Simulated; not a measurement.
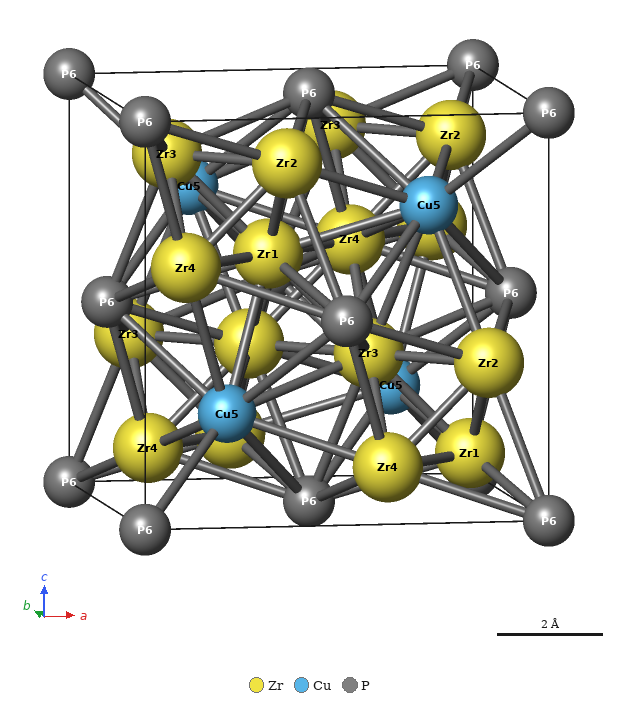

The starting structure (ball-and-stick view of the cell 4 times as large as that of the calculation, set on its symmetry axes, seen slightly off an axis; atoms are numbered from 1 in the order of the input). An atom can appear more than once, as a periodic image.

## Zr4CuP: geometry relaxation (part 1 of 2)

Zr4CuP (F-43m, 6 atoms in the cell), computed with DFT PBE, scalar-relativistic, plane waves, PAW, no spin polarisation.

The structure was made by swapping elements on the sites of another compound; it need not be a known phase. It belongs to a series of runs on one base structure; here: HoCdCu4 type (F-43m, No. 216). Figures and captions count atoms from 1; the log counts them from 0 in places.

## Log
```
Engine: dft, aarch64-unknown-linux-gnu
Pseudopotentials: kind: paw
Pseudopotential: Zr, paw, valence charge 12, recommended cutoff 420 eV (normal), Zr.paw
Pseudopotential: Cu, paw, valence charge 19, recommended cutoff 420 eV (normal), Cu.paw
Pseudopotential: P, paw, valence charge 5, recommended cutoff 420 eV (normal), P.paw
Functional definition: PBE
  parameter kappa = 0.804
  parameter beta = 0.06672455060314922
  exchange = pbe_x(kappa = kappa, mu = beta*pi^2/3)
  correlation = pbe_c(beta = beta)
Crystal: 6 atoms, lattice volume = 123.118 Å³
Basis set: ecut = 420 eV, 2421 PW (Γ), exchange–correlation on 80×80×80 points (8 copies of the dense FFT grid, shifted against one another)
Bands: 44, of which v1, the nominal top of the filled ones, is band 36 counted from 1 (35 counted from 0)
Symmetry: 24 space group operations
Space group: F-43m (ITA 216), of the structure as read, at distance tolerance 5.0e-5 Å
k-points: 29 of 512 (time reversal used)
Non-local potential: Zr, projectors of the file, l = 0: 3, l = 1: 2, l = 2: 2, l = 3: 2
Non-local potential: Cu, projectors of the file, l = 0: 3, l = 1: 2, l = 2: 3, l = 3: 1
Non-local potential: P, projectors of the file, l = 0: 2, l = 1: 2, l = 2: 2
PAW form: soft (Blöchl's): semilocal exchange-correlation on the pseudo side does not see the compensation charge
PAW one-centre angular grid: Zr, 590 points (default); XC on 64 Gauss nodes
PAW one-centre angular grid: Cu, 590 points (default); XC on 64 Gauss nodes
PAW one-centre angular grid: P, 110 points (default); XC on 64 Gauss nodes
Initial density: superposition of atomic densities (neutral atoms: chi_scale 0, normalization atom), corrected by the library's trained network
Initial wavefunctions: pseudopotential atomic-orbital guess
Functional: x = pbe(κ = 0.804, μ = 0.2195149727645171), c = pbe(β = 0.06672455060314922)
SCF iter   1: F=—  HF=-24113.090781 eV  |F-HF|=—  |Δ(HF+E_count)|=         —  Δρ=5.95e-3  dr2=5.07e-2  ethr=1.77e-3  ⟨swp⟩=6.6  Hψ=4588  notcnv=0  defer=1
preconditioner: auto → Kerker (q_TF=auto, 2.495 Å⁻¹)  [metal: Δε(μ)=0.010 eV  Ē_g=4.136 eV  σ=0.100 eV  W_gap=0.06  n_scr=26 (ndim 8)  ℏωp=18.9 eV  f_vac=0.000  D(μ)=5.90/eV (n_scr^D=58)]
SCF iter   2: F=—  HF=-24113.089491 eV  |F-HF|=—  |Δ(HF+E_count)|=   1.29e-3  Δρ=2.85e-3  dr2=1.23e-2  ethr=7.04e-5  ⟨swp⟩=1.5  Hψ=1561  notcnv=0  defer=1
SCF iter   3: F=—  HF=-24113.087903 eV  |F-HF|=—  |Δ(HF+E_count)|=   1.59e-3  Δρ=1.30e-3  dr2=1.82e-3  ethr=1.71e-5  ⟨swp⟩=2.0  Hψ=1668  notcnv=0  defer=1
SCF iter   4: F=—  HF=-24113.087648 eV  |F-HF|=—  |Δ(HF+E_count)|=   2.54e-4  Δρ=3.75e-4  dr2=1.25e-4  ethr=2.53e-6  ⟨swp⟩=2.1  Hψ=1673  notcnv=0  defer=1
SCF iter   5: F=—  HF=-24113.087638 eV  |F-HF|=—  |Δ(HF+E_count)|=   1.04e-5  Δρ=8.13e-5  dr2=7.50e-6  ethr=1.73e-7  ⟨swp⟩=2.1  Hψ=1977  notcnv=0  defer=1
SCF iter   6: F=—  HF=-24113.087637 eV  |F-HF|=—  |Δ(HF+E_count)|=   3.47e-7  Δρ=2.26e-5  dr2=5.81e-7  ethr=1.04e-8  ⟨swp⟩=2.0  Hψ=1990  notcnv=0  defer=1
SCF iter   7: F=—  HF=-24113.087637 eV  |F-HF|=—  |Δ(HF+E_count)|=   5.49e-8  Δρ=1.61e-5  dr2=2.53e-7  ethr=1.39e-10  ⟨swp⟩=13.5  Hψ=9075  notcnv=0
SCF iter   8: F=-24113.087637 eV  HF=-24113.087637 eV  |F-HF|=1.24e-8  |Δ(HF+E_count)|=   1.33e-8  Δρ=2.45e-6  dr2=5.89e-9  ethr=1.39e-10  ⟨swp⟩=6.2  Hψ=7748  notcnv=0
SCF 1 converged in 8 iterations: F = -24113.087637 eV  dr2 = 5.89e-9
  greatest PAW one-centre occupation: 1.000 electrons in one spin orbital (limit 2), on the Cu atom at site 4 (counted from 0), in its partial waves of l = 0
relax step   1: F+E_penalty+E_count = -24113.08763734 eV  Δ(F+E_penalty+E_count) = +0.000e0 eV  max|allowed force component| = 4.087e-2 eV/Å  Δτ_max = 0.0000 Å  P = +0.609 GPa  Ω = 123.118 Å³  (8 SCF iters, dr2 threshold 1.00e-7 eV, accepted)
Crystal: 6 atoms, lattice volume = 124.653 Å³
Initial density: handed on by an earlier stage of this run
Initial wavefunctions: those handed on with the density
iter 1 solved again at ethr=8.60e-5 eV; its pass at ethr=3.10e-3 eV (dr2=6.19e-2 eV) is discarded
SCF iter   1: F=—  HF=-24113.096812 eV  |F-HF|=—  |Δ(HF+E_count)|=         —  Δρ=5.73e-3  dr2=6.18e-2  ethr=8.60e-5  ⟨swp⟩=1.0  Hψ=5756  notcnv=0
preconditioner: auto → Kerker (q_TF=auto, 2.490 Å⁻¹)  [metal: Δε(μ)=0.017 eV  Ē_g=4.181 eV  σ=0.100 eV  W_gap=0.10  n_scr=26 (ndim 8)  ℏωp=18.8 eV  f_vac=0.000  D(μ)=6.01/eV (n_scr^D=58)]
SCF iter   2: F=—  HF=-24113.090217 eV  |F-HF|=—  |Δ(HF+E_count)|=   6.60e-3  Δρ=1.43e-3  dr2=9.71e-3  ethr=8.58e-5  ⟨swp⟩=2.0  Hψ=1355  notcnv=0
SCF iter   3: F=—  HF=-24113.088414 eV  |F-HF|=—  |Δ(HF+E_count)|=   1.80e-3  Δρ=1.07e-3  dr2=2.54e-3  ethr=1.35e-5  ⟨swp⟩=2.0  Hψ=1588  notcnv=0
SCF iter   4: F=—  HF=-24113.088123 eV  |F-HF|=—  |Δ(HF+E_count)|=   2.91e-4  Δρ=2.26e-4  dr2=5.77e-5  ethr=3.53e-6  ⟨swp⟩=2.1  Hψ=1524  notcnv=0
SCF iter   5: F=—  HF=-24113.088124 eV  |F-HF|=—  |Δ(HF+E_count)|=   9.22e-7  Δρ=5.27e-5  dr2=4.36e-6  ethr=8.01e-8  ⟨swp⟩=2.0  Hψ=2315  notcnv=0
SCF iter   6: F=-24113.088127 eV  HF=-24113.088127 eV  |F-HF|=2.90e-8  |Δ(HF+E_count)|=   2.97e-6  Δρ=1.65e-5  dr2=4.49e-7  ethr=8.33e-10  ⟨swp⟩=11.2  Hψ=10543  notcnv=0
SCF 2 converged in 6 iterations: F = -24113.088127 eV  dr2 = 4.49e-7
  Residual-converged pass: ⟨swp⟩=1.0  Hψ=1393  notcnv=0  max |occ|·‖R‖ = 7.1e-9 eV (tolerance 1.0e-8 eV)  dr2=4.49e-7  dr2_onsite=4.43e-7  max |Δocc| = 1.1e-10
relax step   2: F+E_penalty+E_count = -24113.08812697 eV  Δ(F+E_penalty+E_count) = -4.896e-4 eV  max|allowed force component| = 6.959e-2 eV/Å  Δτ_max = 0.0066 Å  P = -0.292 GPa  Ω = 124.653 Å³  energy of the carried Pulay correction = -2.831e-4 eV  (6 SCF iters, dr2 threshold 6.00e-7 eV, accepted)
Crystal: 6 atoms, lattice volume = 124.134 Å³
iter 1 solved again at ethr=1.39e-5 eV; its pass at ethr=3.10e-3 eV (dr2=1.00e-2 eV) is discarded
SCF iter   1: F=—  HF=-24113.091263 eV  |F-HF|=—  |Δ(HF+E_count)|=         —  Δρ=2.21e-3  dr2=1.01e-2  ethr=1.39e-5  ⟨swp⟩=1.0  Hψ=4766  notcnv=0
preconditioner: auto → Kerker (q_TF=auto, 2.492 Å⁻¹)  [metal: Δε(μ)=0.003 eV  Ē_g=4.129 eV  σ=0.100 eV  W_gap=0.01  n_scr=26 (ndim 8)  ℏωp=18.9 eV  f_vac=0.000  D(μ)=6.10/eV (n_scr^D=58)]
SCF iter   2: F=—  HF=-24113.090096 eV  |F-HF|=—  |Δ(HF+E_count)|=   1.17e-3  Δρ=6.74e-4  dr2=1.89e-3  ethr=1.39e-5  ⟨swp⟩=1.1  Hψ=1279  notcnv=0
SCF iter   3: F=—  HF=-24113.089760 eV  |F-HF|=—  |Δ(HF+E_count)|=   3.36e-4  Δρ=4.70e-4  dr2=3.45e-4  ethr=2.63e-6  ⟨swp⟩=2.0  Hψ=1643  notcnv=0
SCF iter   4: F=—  HF=-24113.089719 eV  |F-HF|=—  |Δ(HF+E_count)|=   4.05e-5  Δρ=6.24e-5  dr2=8.96e-6  ethr=4.80e-7  ⟨swp⟩=2.0  Hψ=1457  notcnv=0
SCF iter   5: F=—  HF=-24113.089713 eV  |F-HF|=—  |Δ(HF+E_count)|=   6.29e-6  Δρ=2.01e-5  dr2=5.36e-7  ethr=1.24e-8  ⟨swp⟩=2.0  Hψ=1710  notcnv=0
SCF iter   6: F=-24113.089713 eV  HF=-24113.089713 eV  |F-HF|=4.00e-9  |Δ(HF+E_count)|=   1.52e-7  Δρ=3.99e-6  dr2=2.68e-8  ethr=4.20e-10  ⟨swp⟩=9.4  Hψ=8277  notcnv=0
SCF 3 converged in 6 iterations: F = -24113.089713 eV  dr2 = 2.68e-8
relax step   3: F+E_penalty+E_count = -24113.08971331 eV  Δ(F+E_penalty+E_count) = -1.586e-3 eV  max|allowed force component| = 2.366e-3 eV/Å  Δτ_max = 0.0041 Å  P = +0.002 GPa  Ω = 124.134 Å³  energy of the carried Pulay correction = -1.877e-4 eV  (6 SCF iters, dr2 threshold 3.03e-7 eV, accepted)
Initial wavefunctions: pseudopotential atomic-orbital guess (no wavefunctions were taken with the density)
iter 1 solved again at ethr=8.31e-7 eV; its pass at ethr=3.10e-3 eV (dr2=5.99e-4 eV) is discarded
SCF iter   1: F=—  HF=-24113.089792 eV  |F-HF|=—  |Δ(HF+E_count)|=         —  Δρ=1.33e-4  dr2=4.95e-7  ethr=8.31e-7  ⟨swp⟩=3.0  Hψ=7494  notcnv=0
eigensolver tolerance schedule: the retry pair's looser diagonalisation over-reported the residual by 1207.15 of it (diagonalisation noise at 0.48 of the residual, at the tolerance the schedule requests for it); recorded, not acted on — ethr = c·dr2/N_el stays at c = 1.0e-1
preconditioner: auto → Kerker (q_TF=auto, 2.492 Å⁻¹)  [metal: Δε(μ)=0.012 eV  Ē_g=4.146 eV  σ=0.100 eV  W_gap=0.07  n_scr=26 (ndim 8)  ℏωp=18.9 eV  f_vac=0.000  D(μ)=6.07/eV (n_scr^D=58)]
SCF iter   2: F=—  HF=-24113.089869 eV  |F-HF|=—  |Δ(HF+E_count)|=   7.64e-5  Δρ=6.75e-5  dr2=1.37e-7  ethr=6.88e-10  ⟨swp⟩=2.2  Hψ=2323  notcnv=0
SCF iter   3: F=—  HF=-24113.089893 eV  |F-HF|=—  |Δ(HF+E_count)|=   2.42e-5  Δρ=1.12e-6  dr2=2.28e-9  ethr=1.90e-10  ⟨swp⟩=1.0  Hψ=1276  notcnv=0
SCF iter   4: F=—  HF=-24113.089893 eV  |F-HF|=—  |Δ(HF+E_count)|=  1.46e-11  Δρ=5.70e-7  dr2=5.64e-10  ethr=3.17e-12  ⟨swp⟩=2.0  Hψ=1715  notcnv=0
SCF iter   5: F=—  HF=-24113.089893 eV  |F-HF|=—  |Δ(HF+E_count)|=  3.49e-10  Δρ=6.02e-7  dr2=2.76e-10  ethr=1.00e-12  ⟨swp⟩=2.2  Hψ=1705  notcnv=0
SCF iter   6: F=-24113.089893 eV  HF=-24113.089893 eV  |F-HF|=3.64e-12  |Δ(HF+E_count)|=  5.09e-11  Δρ=6.99e-8  dr2=5.93e-12  ethr=1.00e-12  ⟨swp⟩=6.4  Hψ=6371  notcnv=0
SCF 4 converged in 6 iterations: F = -24113.089893 eV  dr2 = 5.93e-12
relax step   4: F+E_penalty+E_count = -24113.08989290 eV  Δ(F+E_penalty+E_count) = -1.796e-4 eV  max|allowed force component| = 2.356e-3 eV/Å  Δτ_max = 0.0000 Å  P = +0.003 GPa  Ω = 124.134 Å³  stress off target by 2.70e-3 GPa  SCF on the basis re-selected at this cell (its energy is not comparable with the rows above)  (6 SCF iters)
```

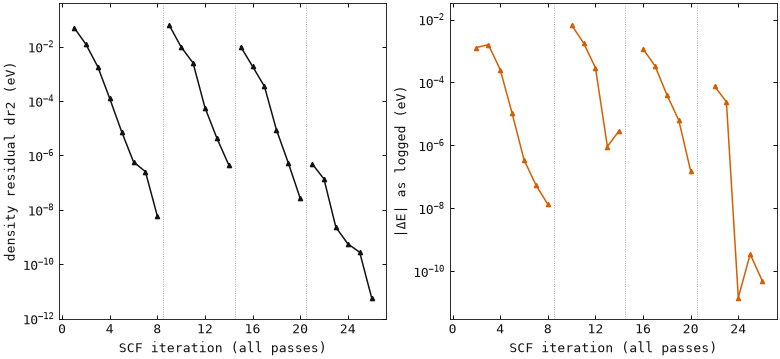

Convergence of the self-consistent field: density residual dr2 and size of the energy change against the SCF iteration. The dotted lines part the SCF passes of the relaxation: geometry steps, rejected trials and re-solves on a re-selected basis. The passes take 8, 6, 6 and 6 iterations.

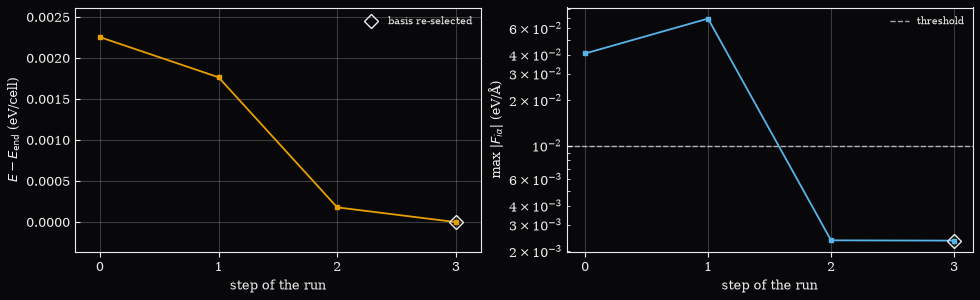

Progress of the relaxation, step by step (the first geometry is step 0 here and step 1 in the log). The energy falls by 2.1 meV per cell of the calculation in 2 geometry steps. The largest force component goes from 0.041 to 0.0024 eV/Å. The pressure goes from 0.61 to 0.00 GPa. No atom moves by more than 0.005 Å relative to the cell. A last SCF at the same geometry on a re-selected plane-wave basis shifts the energy by −0.2 meV per cell of the calculation.

```
basis re-selected at this cell: Δ(F+E_penalty+E_count) = -1.796e-4 eV, ΔP = +0.001 GPa vs the last step (what re-selecting the basis moved, of the pressure what is left beyond the Pulay correction that the steps carried, after the strain that the cell walked since its last selection, with what the two solves' SCF thresholds leave and, on support functions, any second-order correction that the steps lacked; it is no measure of the basis error at this ecutwfc). This SCF's stress stands 2.70e-3 GPa from its target on what of the cell is left free (relax.cell.stress_tol is 5.00e-2 GPa) and its largest allowed force component is 2.36e-3 eV/Å (relax.f_tol is 1.00e-2 eV/Å): within both
SCF converged after 6 iterations
Free energy (F): -24113.089893 eV
Harris-Foulkes:  -24113.089893 eV  (|F-HF|=3.64e-12)
Internal energy: -24113.059549 eV  (E = F + TS)
E sigma→0 (E₀):  -24113.074721 eV
Entropy (-TS):   -0.030344 eV (-5.057 meV/atom)
Fermi energy:    13.027589 eV
--- Per-component energies (eV) ---
  E_band       = -811.901763
  E_kinetic    = 1709.918325
  E_local      = -8286.005298  (includes V_loc(G=0)·N_el)
  E_nonlocal   = 752.915531
  E_hartree    = 3368.891437
  E_xc         = -796.912174
  E_vxc        = -939.452266  (∫ρ·V_xc dr)
  E_paw        = -14052.502371  (= ΣΔE_a)
  E_vpaw       = -787.061248  (= ΣTr[D̂ρ^β])
  E_aug_tail   = 0.000362  (compensation charges beyond the density's cutoff)
  E_ewald      = -6809.365360
  E_smearing   = -0.030344  (= −TS)
  E_closure    = 0.000000  (closes the sum)
  Σ components = -24113.089893   (vs F -24113.089893, Δ=0.00e0)
```

Timing: the PBE cell relaxation behind this (6 atoms in its input) took 82 s of wall time on one thread of Arm Neoverse V1, with a peak memory of 0.45 GiB. Command: `dft run input.yaml --threads 1 --pin off --max-ram 2560MiB --backend cpu --events-out ev --progress --plain --runs-dir out`. The host was shared with other jobs. The program was a development build.
